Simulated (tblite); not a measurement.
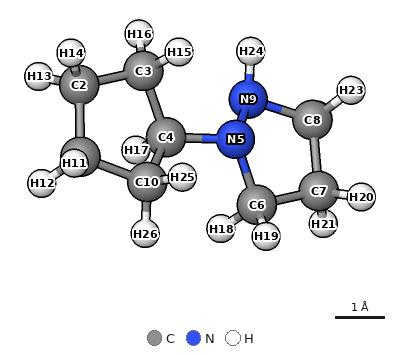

This is the input geometry for a relaxation of C₈H₁₆N₂. Style: ball-and-stick. Shown at a tilt.

Method: tblite 0.8.0, GFN2-xTB geometry optimisation, gas phase.

```xyz
26

C     2.6687   -0.6575   -1.0882
C     2.9150    0.4044   -0.0219
C     1.5572    0.9184    0.4068
C     0.5931   -0.2280    0.0776
N    -0.8145    0.1805    0.0354
C    -1.7065   -0.9132   -0.3788
C    -3.0558   -0.4585    0.1334
C    -2.7361    0.5379    1.2453
N    -1.2782    0.5374    1.3509
C     1.1416   -0.7109   -1.2589
H     3.1592   -0.4121   -2.0305
H     3.0377   -1.6297   -0.7518
H     3.4238   -0.0582    0.8531
H     3.5636    1.2080   -0.3822
H     1.2945    1.8181   -0.1904
H     1.5266    1.2124    1.4714
H     0.7366   -1.0308    0.8332
H    -1.4275   -1.8683    0.1006
H    -1.7140   -1.0544   -1.4552
H    -3.6235    0.0307   -0.6526
H    -3.6430   -1.3044    0.5121
H    -3.2003    0.2465    2.1935
H    -3.1091    1.5366    0.9858
H    -0.9745    1.4694    1.6158
H     0.8468   -0.0236   -2.0664
H     0.7975   -1.7171   -1.5247
```

Predict the outcome.

The energy falls by 7.28 kcal/mol in 264 geometry steps. The atom that moves furthest after the best rigid fit is H24 (2.06 Å). Largest moves by element: H 2.06 Å, N 1.25 Å, C 0.55 Å. Near-neighbour distances that change, for instance: C6–C7 1.513 → 1.545 Å, C4–C10 1.523 → 1.545 Å, C2–H13 1.113 → 1.092 Å, N5–N9 1.440 → 1.421 Å. Among the angles between lasting bonds that change: N5–N9–H24 111.7° → 106.4°, N5–C6–H19 112.3° → 107.7°, C1–C2–C3 106.8° → 102.5°. Among other motions, torsion angles change about N5–N9 by about 80°, N5–C6 by about 70°, C8–N9 by about 60°.

History of the run:

```
step  E − E(0), kcal/mol
   0                0.00
   1               -1.69
   2               -1.89
   3               -2.22
   4               -2.35
   5               -2.47
   6               -2.51
   7               -2.55
   8               -2.57
   9               -2.59
  10               -2.61
  23               -2.69
  37               -2.76
  50               -2.79
  63               -2.91
  77               -3.02
  90               -4.53
 104               -5.75
 117               -5.94
 130               -6.07
 144               -6.20
 157               -6.30
 170               -6.41
 184               -6.60
 197               -6.77
 211               -6.79
 224               -6.86
 237               -7.11
 251               -7.24
 264               -7.28
```

The structure at the end:

```xyz
26

C     2.5892   -0.4162   -1.0737
C     2.7808    0.1736    0.3193
C     1.3981    0.7323    0.6349
C     0.4209   -0.3136    0.0805
N    -0.7450    0.3379   -0.5094
C    -1.8455   -0.5846   -0.7932
C    -2.7375   -0.5958    0.4684
C    -2.2219    0.6256    1.2595
N    -1.2829    1.3151    0.3706
C     1.2104   -1.0792   -1.0043
H     2.5773    0.3894   -1.8081
H     3.3731   -1.1210   -1.3483
H     3.0409   -0.6147    1.0287
H     3.5565    0.9375    0.3507
H     1.2370    1.6661    0.0977
H     1.2434    0.9159    1.6960
H     0.1246   -1.0077    0.8831
H    -1.4684   -1.5715   -1.0534
H    -2.4008   -0.1861   -1.6485
H    -3.7898   -0.4939    0.2086
H    -2.6110   -1.5159    1.0367
H    -1.6697    0.3083    2.1487
H    -3.0171    1.3012    1.5715
H    -1.7860    1.9820   -0.2123
H     0.6945   -1.0210   -1.9614
H     1.3076   -2.1302   -0.7293
```

After the run, drawn alike:

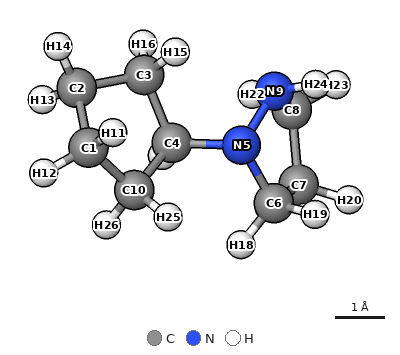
